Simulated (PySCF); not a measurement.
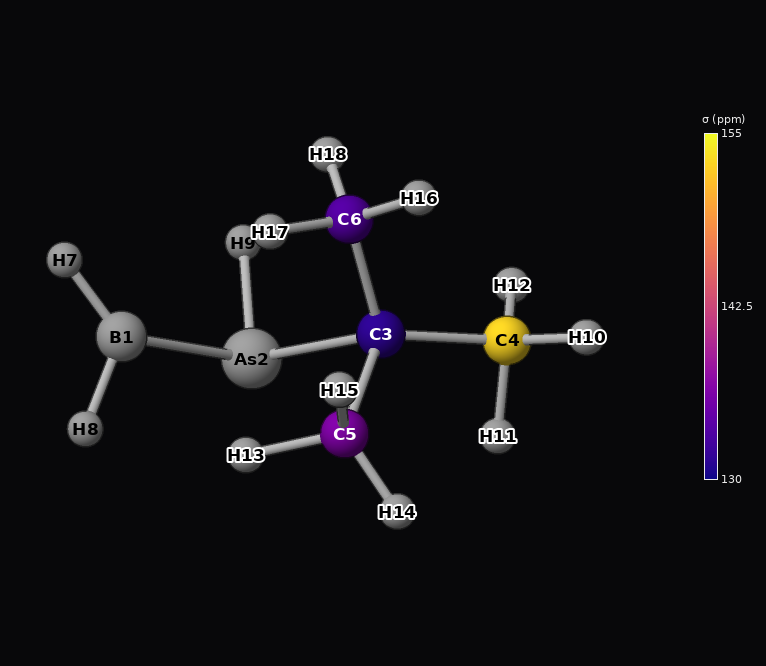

Atoms are coloured by their isotropic NMR shieldings (C only, the others grey). Geometry: a frame of a GFN2-xTB molecular-dynamics simulation, not a minimum. Method: GIAO PBE0/pcSseg-1 NMR shielding, non-relativistic, gas phase (PySCF 2.14.0).

List the isotropic NMR shieldings of the C atoms.

```tsv
atom	σ (ppm)
C3	131.5
C4	152.9
C5	136.5
C6	133.7
```

Run time: the PBE0/pcSseg-1 NMR shielding run behind this (18 atoms in its input) took 78 s of wall time on one thread (processor not recorded).
